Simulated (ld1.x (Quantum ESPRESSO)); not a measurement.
Run report: K, pseudopotential generation

System: potassium (K, Z = 19), core [Ar], reference valence 3d1 4s0 4p0, valence charge 1.
Method: PAW potential, PBE, scalar-relativistic, made with ld1.x (Quantum ESPRESSO) 7.5.

## The input
```
 &input
   title='K', zed=19., rel=1, dft='PBE', iswitch=3,
   config='[Ar] 3d1 4s0 4p0',
   nld=3, rlderiv=5.15, eminld=-2.0, emaxld=5.0, deld=0.02
 /
 &inputp
   pseudotype=3, lpaw=.true., tm=.true., lloc=-2, rcloc=4.60,
   nlcc=.true., new_core_ps=.true., rcore=3.00,
   which_augfun='PSQ', rmatch_augfun=3.40,
   file_pseudopw='K.UPF', file_wfcaegen='ae.wfc', file_wfcncgen='nc.wfc', file_beta='beta', file_chi='chi', file_wfcusgen='us.wfc'
 /
6
4S  1  0   0.00   0.00  3.60  3.80  0.0
4S  1  0   0.00   3.90  3.60  3.80  0.0
4P  2  1   0.00   0.00  4.10  4.45  0.0
4P  2  1   0.00   0.50  4.10  4.45  0.0
3D  3  2   1.00   0.00  4.40  4.75  0.0
3D  3  2   0.00   1.05  4.40  4.75  0.0
 &test
   configts(1)='3d1 4s0 4p0'
 /
```

## Input of the test run
```
 &input
   title='K', zed=19., rel=1, dft='PBE', iswitch=2,
   config='[Ar] 3d1 4s0 4p0'
 /
 &test
   file_pseudo='K.UPF', nconf=5,
   configts(1)='3d1 4s0 4p0',
   configts(2)='3d0 4s1 4p0',
   configts(3)='3d0 4s0.5 4p0',
   configts(4)='3d0 4s0 4p1',
   configts(5)='3d0.5 4s0.5 4p0'
 /
```

Hardware: 1 CPU thread, shared host.

Command:
```bash
ld1.x < K.in > K.out
```

## Log
```
     Program LD1 v.7.5
     --------------------------- All-electron run ----------------------------

     K
     scalar relativistic calculation

     atomic number is 19.00
     dft =PBE   lsd =0 sic =0 latt =0  beta=0.20 tr2=1.0E-14
     Exchange-correlation= PBE
                           (   1   4   3   4   0   0   0)
     mesh =1165 r(mesh) = 100.03909 a.u. xmin = -7.00 dx = 0.01250
     1 Ry =  13.60569312 eV, c = 137.03599908

     n l     nl                  e(Ry)          e(Ha)          e(eV)
     1 0     1S 1( 2.00)      -259.0004      -129.5002     -3523.8794
     2 0     2S 1( 2.00)       -26.0868       -13.0434      -354.9292
     2 1     2P 1( 6.00)       -20.7010       -10.3505      -281.6520
     3 0     3S 1( 2.00)        -2.7065        -1.3533       -36.8242
     3 1     3P 1( 6.00)        -1.4920        -0.7460       -20.3004
     3 2     3D 1( 1.00)        -0.0461        -0.0230        -0.6270
     4 0     4S 1( 0.00)        -0.2276        -0.1138        -3.0964
     4 1     4P 1( 0.00)        -0.1095        -0.0548        -1.4900

     final scf error:  9.3E-15 reached in  36 iterations

     Etot =   -1203.994835 Ry,    -601.997417 Ha,  -16381.184246 eV

     Ekin =    1211.215064 Ry,     605.607532 Ha,   16479.420460 eV
     Encl =   -2863.331936 Ry,   -1431.665968 Ha,  -38957.615633 eV
     Eh   =     514.782877 Ry,     257.391438 Ha,    7003.977844 eV
     Exc  =     -66.660839 Ry,     -33.330419 Ha,    -906.966917 eV

     normalization and overlap integrals

     s(1S/1S) =  1.000000  <r> =   0.0810  <r2> =    0.0088  r(max) =   0.0533
     s(2S/2S) =  1.000000  <r> =   0.3876  <r2> =    0.1781  r(max) =   0.3184
     s(2P/2P) =  1.000000  <r> =   0.3505  <r2> =    0.1524  r(max) =   0.2640
     s(3S/3S) =  1.000000  <r> =   1.2691  <r2> =    1.8656  r(max) =   1.0839
     s(3P/3P) =  1.000000  <r> =   1.4341  <r2> =    2.4451  r(max) =   1.1538
     s(3D/3D) =  1.000000  <r> =   8.1420  <r2> =   84.6943  r(max) =   7.7142
     s(4S/4S) =  1.000000  <r> =   4.8428  <r2> =   27.3895  r(max) =   3.8308
     s(4P/4P) =  1.000000  <r> =   7.1827  <r2> =   59.7676  r(max) =   6.0078

     ------------------------ End of All-electron run ------------------------

     --------------------- Generating PAW atomic setup --------------------

      Generating local potential from pseudized AE potential:
      Matching radius rcloc =   4.6000
      Enforcing V''(0)=0 (lloc=-2)

      Local pseudo, rcloc= 4.621 Estimated cut-off energy=     2.14 Ry

      Computing core charge for nlcc:

       r > 3.02 : true rho core
      Core charge pseudized with two Bessel functions
      Integrated core pseudo-charge :   3.20
      Wfc-us  4S rcutus= 3.783  Estimated cut-off energy=     8.61 Ry
      Wfc-us  4S rcutus= 3.783  Estimated cut-off energy=     4.76 Ry
      Wfc-us  4P rcutus= 4.395  Estimated cut-off energy=     3.73 Ry
      Wfc-us  4P rcutus= 4.395  Estimated cut-off energy=     5.05 Ry
      Wfc-us  3D rcutus= 4.738  Estimated cut-off energy=     4.88 Ry
      Wfc-us  3D rcutus= 4.738  Estimated cut-off energy=     5.98 Ry

     Required augmentation: PSQ   radius:    3.400000

     Q pseudized with Bessel functions
     Expected ecutrho=      34.2972 due to l1=  2   l2=  2

     Estimated PAW energy =  -66.591014 Ryd

     The PAW screened D coefficients
     0.16832    -0.88863     0.00000     0.00000     0.00000     0.00000
    -0.88863     4.17282     0.00000     0.00000     0.00000     0.00000
     0.00000     0.00000     0.09855     0.16464     0.00000     0.00000
     0.00000     0.00000     0.16464     0.28885     0.00000     0.00000
     0.00000     0.00000     0.00000     0.00000     0.01438    -0.02523
     0.00000     0.00000     0.00000     0.00000    -0.02523     0.20268

     The PAW descreened D coefficients (US)
    -1.56396     3.52803     0.00000     0.00000     0.00000     0.00000
     3.52803    -5.31430     0.00000     0.00000     0.00000     0.00000
     0.00000     0.00000     0.08808     0.13312     0.00000     0.00000
     0.00000     0.00000     0.13312     0.21249     0.00000     0.00000
     0.00000     0.00000     0.00000     0.00000     0.21341     0.22530
     0.00000     0.00000     0.00000     0.00000     0.22530     0.40163

     ------------------- End of pseudopotential generation -------------------

     --------------------------- All-electron run ----------------------------

     K
     scalar relativistic calculation

     atomic number is 19.00
     dft = SLA  PW   PBX  PBC   lsd =0 sic =0 latt =0  beta=0.20 tr2=1.0E-14
     Exchange-correlation=  SLA  PW   PBX  PBC
                           (   1   4   3   4   0   0   0)
     mesh =1165 r(mesh) = 100.03909 a.u. xmin = -7.00 dx = 0.01250
     1 Ry =  13.60569312 eV, c = 137.03599908

     n l     nl                  e(Ry)          e(Ha)          e(eV)
     1 0     1S 1( 2.00)      -259.0004      -129.5002     -3523.8794
     2 0     2S 1( 2.00)       -26.0868       -13.0434      -354.9292
     2 1     2P 1( 6.00)       -20.7010       -10.3505      -281.6520
     3 0     3S 1( 2.00)        -2.7065        -1.3533       -36.8242
     3 1     3P 1( 6.00)        -1.4920        -0.7460       -20.3004
     3 2     3D 1( 1.00)        -0.0461        -0.0230        -0.6270
     4 0     4S 1( 0.00)        -0.2276        -0.1138        -3.0964
     4 1     4P 1( 0.00)        -0.1095        -0.0548        -1.4900

     final scf error:  9.3E-15 reached in  36 iterations

     Etot =   -1203.994835 Ry,    -601.997417 Ha,  -16381.184246 eV

     Ekin =    1211.215064 Ry,     605.607532 Ha,   16479.420460 eV
     Encl =   -2863.331936 Ry,   -1431.665968 Ha,  -38957.615633 eV
     Eh   =     514.782877 Ry,     257.391438 Ha,    7003.977844 eV
     Exc  =     -66.660839 Ry,     -33.330419 Ha,    -906.966917 eV

     normalization and overlap integrals

     s(1S/1S) =  1.000000  <r> =   0.0810  <r2> =    0.0088  r(max) =   0.0533
     s(2S/2S) =  1.000000  <r> =   0.3876  <r2> =    0.1781  r(max) =   0.3184
     s(2P/2P) =  1.000000  <r> =   0.3505  <r2> =    0.1524  r(max) =   0.2640
     s(3S/3S) =  1.000000  <r> =   1.2691  <r2> =    1.8656  r(max) =   1.0839
     s(3P/3P) =  1.000000  <r> =   1.4341  <r2> =    2.4451  r(max) =   1.1538
     s(3D/3D) =  1.000000  <r> =   8.1420  <r2> =   84.6943  r(max) =   7.7142
     s(4S/4S) =  1.000000  <r> =   4.8428  <r2> =   27.3895  r(max) =   3.8308
     s(4P/4P) =  1.000000  <r> =   7.1827  <r2> =   59.7676  r(max) =   6.0078

     ------------------------ End of All-electron run ------------------------

     Computing logarithmic derivative in   5.13886

       Warning: n=1, l=0 expected 0 nodes, found 1
       Setting wfc to zero for this iteration
       (This warning will only be printed once per wavefunction)

       Zero norm: self consistency problem; state:  2 (l=  0, j=0.0)
     Computing logarithmic derivative in   5.13886
     Computing the partial wave expansion
     R is outside the sphere for l=    0 j= 0.00
     R is outside the sphere for l=    0 j= 0.00
     R is outside the sphere for l=    1 j= 0.00
     R is outside the sphere for l=    1 j= 0.00
     R is outside the sphere for l=    2 j= 0.00
     R is outside the sphere for l=    2 j= 0.00

     ---------------------- Testing the pseudopotential ----------------------

     K
     scalar relativistic calculation

     atomic number is 19.00   valence charge is  1.00
     dft = SLA  PW   PBX  PBC   lsd =0 sic =0 latt =0  beta=0.20 tr2=1.0E-14
     mesh =1165 r(mesh) = 100.03909 xmin = -7.00 dx = 0.01250

     n l     nl             e AE (Ry)        e PS (Ry)    De AE-PS (Ry)
     3 2     3D   1( 1.00)       -0.04608       -0.04608       -0.00000
     1 0     4S   1( 0.00)       -0.22758       -0.22758        0.00000
     2 1     4P   1( 0.00)       -0.10951       -0.10951       -0.00000

     eps = 5.2E-15  iter =  1

     Etot =   -1203.994835 Ry,    -601.997417 Ha,  -16381.184246 eV
     Etotps =   -66.591014 Ry,     -33.295507 Ha,    -906.016902 eV

     Ekin =       0.519136 Ry,       0.259568 Ha,       7.063206 eV
     Encl =      -0.562536 Ry,      -0.281268 Ha,      -7.653692 eV
     Ehrt =       0.113225 Ry,       0.056612 Ha,       1.540501 eV
     Ecxc =     -66.660839 Ry,     -33.330419 Ha,    -906.966917 eV
     (Ecc =      -2.071577 Ry,      -1.035788 Ha,     -28.185235 eV)

     ---------------------- End of pseudopotential test ----------------------
```

## Output of the test run (extracts)
```
     ---------------------- Testing the pseudopotential ----------------------

     K
     scalar relativistic calculation

     atomic number is 19.00   valence charge is  1.00
     dft =SLA  PW   PBX  PBC   lsd =0 sic =0 latt =0  beta=0.20 tr2=1.0E-14
     mesh =1165 r(mesh) = 100.03909 xmin = -7.00 dx = 0.01250

     n l     nl             e AE (Ry)        e PS (Ry)    De AE-PS (Ry)
     3 2     3D   1( 1.00)       -0.04608       -0.04608       -0.00000
     1 0     4S   1( 0.00)       -0.22758       -0.22758        0.00000
     2 1     4P   1( 0.00)       -0.10951       -0.10951       -0.00000

     eps = 5.3E-15  iter =  1

     Etot =   -1203.994835 Ry,    -601.997418 Ha,  -16381.184247 eV
     Etotps =   -66.591014 Ry,     -33.295507 Ha,    -906.016902 eV

     Ekin =       0.519136 Ry,       0.259568 Ha,       7.063206 eV
     Encl =      -0.562536 Ry,      -0.281268 Ha,      -7.653692 eV
     Ehrt =       0.113225 Ry,       0.056612 Ha,       1.540501 eV
     Ecxc =     -66.660839 Ry,     -33.330419 Ha,    -906.966917 eV
     (Ecc =      -2.071577 Ry,      -1.035788 Ha,     -28.185235 eV)

     ---------------------- End of pseudopotential test ----------------------
```

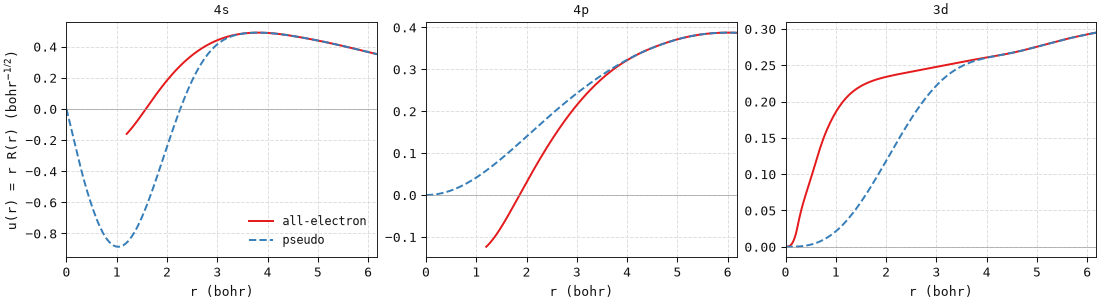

Fig. 1: All-electron valence functions (solid) with their pseudo partners (dashed). The innermost oscillations of some all-electron curves aren't drawn. Reference configuration 3d1 4s0 4p0.

- Matching radii: 4s at 3.80 bohr; 4p at 4.45 bohr; 3d at 4.75 bohr. The curves merge smoothly, so the plot gives these only roughly.
- Nodes of the pseudo-waves: 4s has a node at about 2.3 bohr; 4p has no node; 3d has no node. The node in 4s is a flaw: the lowest valence state of a channel should be nodeless. The potential isn't sound: its ghost test gives ghost state below the valence levels: s at -15.4 eV.

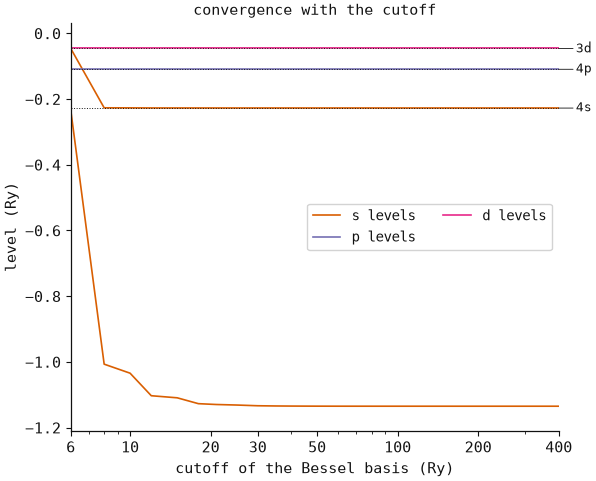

Fig. 2: The pseudo-atom Hamiltonian at the reference potential is diagonalised in spherical Bessel functions (20 bohr box) up to the cutoff. Curves: the lowest levels of each channel that holds a bound state. Dotted lines: the all-electron valence levels.

- Ghost states: ghost state below the valence levels: s at -15.4 eV. A ghost is a state of the pseudo-atom that lies below a valence level of its channel, or is bound in a channel without one, and matches no all-electron valence level; bound levels above the valence ones can be real empty states. In Ry: s -1.14.
- Onset of the ghost: the lowest s curve lies clearly below the lowest valence level of its channel from about 8 Ry on and ends at -1.14 Ry.
- All-electron valence levels: 4s: -0.23 Ry; 4p: -0.11 Ry; 3d: -0.05 Ry.

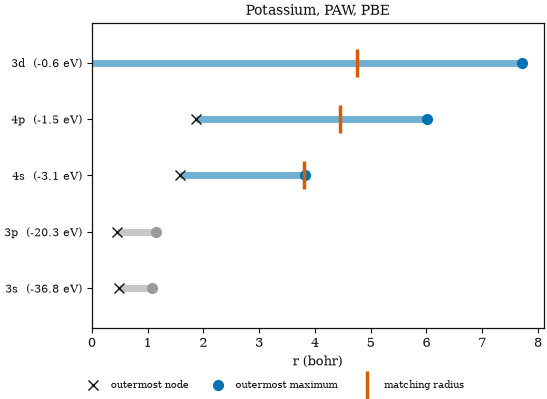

Fig. 3: Outer shells of the all-electron reference atom: each bar runs from the outermost node (or the nucleus) to the outermost maximum of u(r); the tick is the radius chosen for the pseudo-wave. Shells without a tick have no pseudo-wave of their own. Levels, nodes and maxima are from ld1.x, scalar-relativistic.

- Radii against the shells: 4s: 3.80 bohr, between node and maximum; 4p: 4.45 bohr, between node and maximum; 3d: 4.75 bohr, inside the maximum.

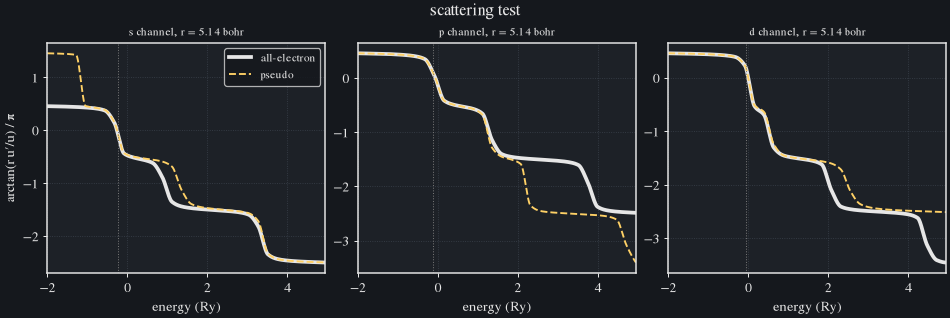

Fig. 4: Unwrapped phase arctan(r u′/u) in units of π against energy, all-electron (solid) and pseudo (dashed); the pseudo phase is matched to the all-electron one at the reference energy. Here u = r R(r). A near-vertical step is a level narrower than the spacing of the points behind the curves. The dotted line marks the reference energy of the channel.

- Range over which the phases agree within 0.05 rad: s: between about -0.9 and 0.2 Ry; p: up to about 1.1 Ry; d: up to about 0.2 Ry.
- Ghost states: Going away from the reference energies, the phases part by more than π/2 in: s at about 1.0 Ry (above its reference energy, pseudo phase higher); s at about -1.2 Ry (below its reference energy, pseudo phase higher, at the flagged ghost); p at about 2.2 Ry (above its reference energy, pseudo phase lower); d at about 2.1 Ry (above its reference energy, pseudo phase higher). Such a step is either a state that only one of the two atoms has or an ordinary level shifted in energy. The separate test gives: ghost state below the valence levels: s at -15.4 eV.

## Key numbers

- outcome: generated, with a ghost state; ld1.x warns of wrong node counts
- cutoffs needed: 6 Ry or less and 6 Ry or less (the cutoffs, on a coarse ladder, from which the occupation-weighted sum of valence levels, in a spherical-Bessel basis at the reference potential, stays within 10 and 1 mRy of its value at 400 Ry); ghost states and empty shells don't enter this sum
- ghost test: ghost state below the valence levels: s at -15.4 eV (spherical-Bessel basis up to 400 Ry, 20 bohr box)
- configuration tests: test run stopped at test 1 of 4 (negative rho)
- lowest eigenvalue of the overlap operator S in a Bessel basis (separate test): 0.0072 (s channel)
- density cutoff estimated by the generator: 34 Ry
- range over which the phases arctan(r u′/u) at the test radius agree within 0.05 rad (a looser test near the poles than one of phase shifts): s: between about -0.9 and 0.2 Ry; p: up to about 1.1 Ry; d: up to about 0.2 Ry
- wall time: 0.79 s

## Remarks

The potential has a bound ghost state, so it can't be used as it stands. ld1.x warns that it found 1 node in place of 0 for 4s. It picks states by counting nodes, so it can end on another state than the one meant. The reference test prints no difference at all for 4s, which can mean that ld1.x kept the all-electron value without solving for the state; the Bessel test puts 4s at −0.2273 Ry against −0.2276 Ry. The overlap operator is close to singular, which makes the set fragile in plane-wave runs.
